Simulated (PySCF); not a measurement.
# C7H7NO: runs on many settings, part 2 of 2

PySCF 2.14.0. Atoms count from 0. Earlier steps stand in the parts before.

### 6 Shielding tensors: B3LYP/pcSseg-1

Job settings and geometry (Å):

```
{"job": {"kind": "nmr", "xc": "B3LYP", "basis": "pcSseg-1", "pop": true, "scf": {"damp": 2.0, "max_cycle": 82}}, "charge": 0, "multiplicity": 1}
N     -3.550600     0.604595     0.520681
C     -2.634031     0.096199     0.065660
C     -1.464092    -0.542362    -0.481965
C     -0.241567    -0.327901     0.432141
C      0.122600     1.125092     0.529539
C      1.369781     1.374914     0.139054
C      2.044261     0.135854    -0.277451
O      3.175851     0.011939    -0.671306
C      1.029001    -0.989681    -0.114287
H     -1.671206    -1.611451    -0.583702
H     -1.268398    -0.125059    -1.474079
H     -0.490836    -0.707655     1.429400
H     -0.595323     1.847978     0.880539
H      1.862427     2.330106     0.114526
H      1.434231    -1.743699     0.560196
H      0.870304    -1.469925    -1.080358
```

Method: GIAO B3LYP/pcSseg-1 NMR shielding, non-relativistic, gas phase.

Output:

```text
damping 2.00 in the first 6 cycles
final grid: 138264 points
cycle   1  E = -400.6851329265  dE =  1.502e+00  |g| = 9.256e-01  |ddm| = 3.843e+00
cycle   2  E = -398.8421025389  dE =  1.843e+00  |g| = 3.199e+00  |ddm| = 1.596e+00
cycle   3  E = -375.8993202394  dE =  2.294e+01  |g| = 1.015e+01  |ddm| = 8.086e+00
cycle   4  E = -161.1837079047  dE =  2.147e+02  |g| = 2.437e+01  |ddm| = 4.378e+01
cycle   5  E = 131.5102019191  dE =  2.927e+02  |g| = 1.555e+01  |ddm| = 1.304e+02
cycle   6  E = -49.9364908697  dE = -1.814e+02  |g| = 2.455e+01  |ddm| = 1.561e+02
cycle   7  E = 147.1766648366  dE =  1.971e+02  |g| = 3.119e+01  |ddm| = 3.710e+01
cycle   8  E = -295.7638591843  dE = -4.429e+02  |g| = 1.637e+01  |ddm| = 5.314e+01
cycle   9  E = -340.2294359754  dE = -4.447e+01  |g| = 1.174e+01  |ddm| = 4.906e+01
cycle  10  E = -329.8466796761  dE =  1.038e+01  |g| = 1.220e+01  |ddm| = 4.326e+01
cycle  11  E = -341.6103374223  dE = -1.176e+01  |g| = 9.238e+00  |ddm| = 4.563e+01
cycle  12  E = -383.3971082137  dE = -4.179e+01  |g| = 6.107e+00  |ddm| = 2.834e+01
cycle  13  E = -389.0992771683  dE = -5.702e+00  |g| = 4.892e+00  |ddm| = 1.498e+01
cycle  14  E = -397.2741615056  dE = -8.175e+00  |g| = 3.740e+00  |ddm| = 9.546e+00
cycle  15  E = -397.5695509620  dE = -2.954e-01  |g| = 2.552e+00  |ddm| = 3.496e+00
cycle  16  E = -400.1017852813  dE = -2.532e+00  |g| = 1.727e+00  |ddm| = 2.733e+00
cycle  17  E = -400.7722653735  dE = -6.705e-01  |g| = 6.407e-01  |ddm| = 1.616e+00
cycle  18  E = -400.8397474358  dE = -6.748e-02  |g| = 3.503e-01  |ddm| = 5.998e-01
cycle  19  E = -400.8624143899  dE = -2.267e-02  |g| = 1.023e-01  |ddm| = 3.042e-01
cycle  20  E = -400.8645750119  dE = -2.161e-03  |g| = 5.882e-02  |ddm| = 1.341e-01
cycle  21  E = -400.8653333970  dE = -7.584e-04  |g| = 1.601e-02  |ddm| = 5.810e-02
cycle  22  E = -400.8653838543  dE = -5.046e-05  |g| = 6.938e-03  |ddm| = 1.951e-02
cycle  23  E = -400.8653935762  dE = -9.722e-06  |g| = 1.127e-03  |ddm| = 5.851e-03
cycle  24  E = -400.8653938349  dE = -2.588e-07  |g| = 4.276e-04  |ddm| = 1.189e-03
cycle  25  E = -400.8653938755  dE = -4.060e-08  |g| = 1.451e-04  |ddm| = 6.389e-04
cycle  26  E = -400.8653938794  dE = -3.911e-09  |g| = 6.478e-05  |ddm| = 1.959e-04
cycle  27  E = -400.8653938801  dE = -6.553e-10  |g| = 3.655e-05  |ddm| = 6.683e-05
cycle  28  E = -400.8653938804  dE = -2.834e-10  |g| = 6.351e-06  |ddm| = 3.238e-05
converged SCF energy = -400.8653938804

GIAO shielding tensors (ppm)
atom      isotropic    diamagn.    paramagn.     s11        s22        s33       span
  0 N      -37.450     341.188    -378.638   -208.839   -202.541    299.030    507.869
  1 C       60.733     259.292    -198.559    -57.767    -52.422    292.389    350.156
  2 C      157.724     248.842     -91.118    140.131    157.891    175.149     35.019
  3 C      137.713     248.730    -111.017    129.839    140.595    142.706     12.867
  4 C        7.243     256.678    -249.434   -125.206      1.716    145.220    270.426
  5 C       38.262     254.217    -215.955    -62.326     44.381    132.730    195.055
  6 C      -28.112     249.168    -277.280   -106.608    -31.416     53.687    160.295
  7 O     -306.591     395.850    -702.441   -887.787   -378.256    346.270   1234.057
  8 C      138.513     250.989    -112.477    124.868    131.436    159.234     34.367
  9 H       29.245      28.053       1.192     23.744     29.315     34.677     10.934
 10 H       30.024      29.600       0.425     25.815     29.861     34.396      8.580
 11 H       28.688      31.999      -3.311     24.962     27.811     33.290      8.328
 12 H       23.684      32.985      -9.300     19.239     23.699     28.114      8.875
 13 H       25.520      31.289      -5.769     23.694     25.051     27.816      4.122
 14 H       29.295      29.816      -0.520     25.244     28.120     34.522      9.278
 15 H       30.207      30.907      -0.700     26.011     30.396     34.213      8.202
```

Run time: 53 s. Hardware: 1 thread of Intel Xeon Platinum 8488C, shared host; peak memory 0.86 GiB.

Despite a damping factor outside the range 0 to 1, the SCF converged in 28 cycles.

In short: δ C6 210.0, C4 174.7, C5 143.7, C1 121.2, H12 8.14, H13 6.31 ppm.

### 7 Comparing the runs: NMR shifts

Shifts (ppm) of some atoms, chosen among heavy atoms and hydrogens apart, with basis size and wall time:

| run | C6 | C1 | C3 | H12 | H13 | N0 | O7 | functions | time |
| --- | --- | --- | --- | --- | --- | --- | --- | --- | --- |
| PBE0/pcSseg-1 | 208.7 | 122.8 | 42.6 | 8.27 | 6.44 | 302.1 | 639.7 | 188 | 30 s |
| B3LYP/pcSseg-1 | 210.0 | 121.2 | 44.2 | 8.14 | 6.31 | 303.3 | 642.3 | 188 | 53 s |

### 8 Side by side: electronic excitations

Excitations and ground-state properties, with basis size and wall time:

| run | lowest singlet (eV) | brightest (eV) | f | gap (eV) | α (Å³) | μ (D) | functions | time |
| --- | --- | --- | --- | --- | --- | --- | --- | --- |
| PBE0/def2-SVPD | 3.79 | 6.13 | 0.313 | 5.70 | 12.50 | 1.33 | 239 | 47 s |
| wB97X/def2-SVPD | 4.07 | 6.38 | 0.385 | 10.35 | 12.42 | 1.38 | 239 | 1.7 min |
| wB97X/IGLO-II in dichloromethane | 4.28 | 6.56 | 0.584 | 10.57 | 14.53 | 1.97 | 240 | 53 s |

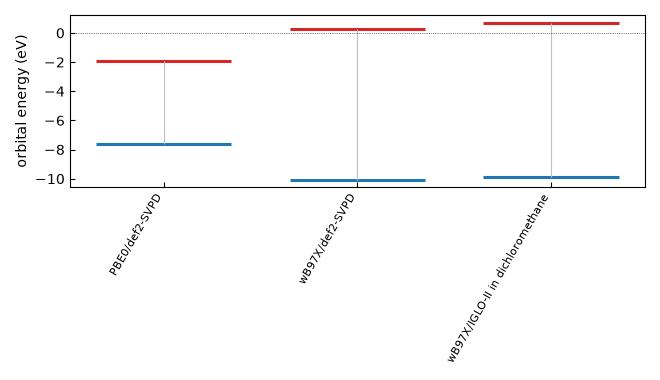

HOMO (blue) and LUMO (red) run by run.

### 9 Results

The summary covers parts 1 to 2.

| quantity | value |
| --- | --- |
| 13C shifts against TMS (PBE0/pcSseg-1) | 208.7, 174.0, 143.5, 122.8, 42.6, 42.5, 23.5 ppm |
| 1H shifts against TMS (PBE0/pcSseg-1) | 8.27, 6.44, 3.18, 2.59, 2.58, 1.83, 1.66 ppm |
| 15N shifts against NH3 (PBE0/pcSseg-1) | 302.1 ppm |
| 17O shifts against H2O (PBE0/pcSseg-1) | 639.7 ppm |
| lowest singlet (PBE0/def2-SVPD) | 3.79 eV (327 nm), f = 0.000 |
| brightest single state of those computed | state 2, 6.13 eV, f = 0.313 |
| lowest triplet | 3.32 eV |
| range of the shift of O7 | 639.7 to 642.3 ppm |
| range of the lowest singlet | 3.79 to 4.28 eV |

Single values in the summary come from the first sound run of each kind (PBE0/pcSseg-1; PBE0/def2-SVPD), which need not be the best level. The most deshielded carbon is C6 (ketone carbonyl carbon), at 208.7 ppm: the double bond to the heteroatom, with no lone-pair donor beside it, deshields it most. At PBE0/pcSseg-1: Shielding is most anisotropic at O7 (span 1240 ppm, paramagnetic term -698 ppm). The lowest singlet, at 3.79 eV, is HOMO→LUMO 0.97 and is dark; of the 6 states computed, the strongest absorption comes from state 2 at 6.13 eV. The lowest triplet lies 0.48 eV below the lowest singlet (triplets in Tamm-Dancoff, singlets in full TDDFT). In ppm, O7 moves most: its shift spreads over 2.7 ppm, from 639.7 (PBE0/pcSseg-1) to 642.3 (B3LYP/pcSseg-1). The lowest singlet runs from 3.79 eV (PBE0/def2-SVPD) to 4.28 eV (wB97X/IGLO-II in dichloromethane), while the orbital gap spans 5.70 to 10.57 eV. Some runs use the Tamm-Dancoff approximation and others full TDDFT, which shifts states apart from functional and basis. The lowest state need not be the same one in every run. The runs solved for a few states only, so the brightest column depends on that window.
